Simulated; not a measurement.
# SnGe: zone-centre modes as displacements

SnGe in the hexagonal space group P6₃/mmc. The arrows show how the atoms move in three of the vibrations at the zone centre; half a period later all arrows turn round. Modes computed with LDA by linear response, at the computed lattice constants.

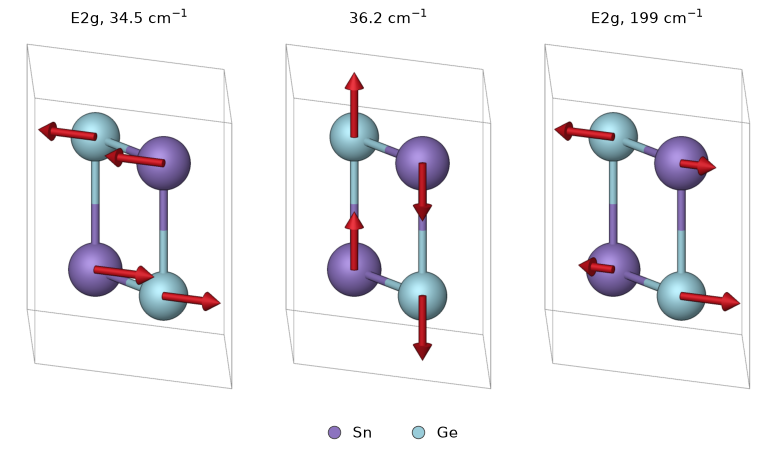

- The E2g mode at 34.5 cm⁻¹ is twofold, so the motion can also point elsewhere; in it Sn has 63 % of the kinetic energy.
- The mode at 36.2 cm⁻¹: Sn has 57 % of the kinetic energy.
- The E2g mode at 199 cm⁻¹ is twofold, so the motion can also point elsewhere; in it Ge has 63 % of the kinetic energy.

The structure was drawn up for calculations; no measured crystal of this kind stands behind it.

Run time: 96 s on 4 threads of Arm Neoverse V1, shared host (DFPT phonons, LDA, SnGe, 4 atoms, k-mesh 12×12×8, cutoff 420 eV).
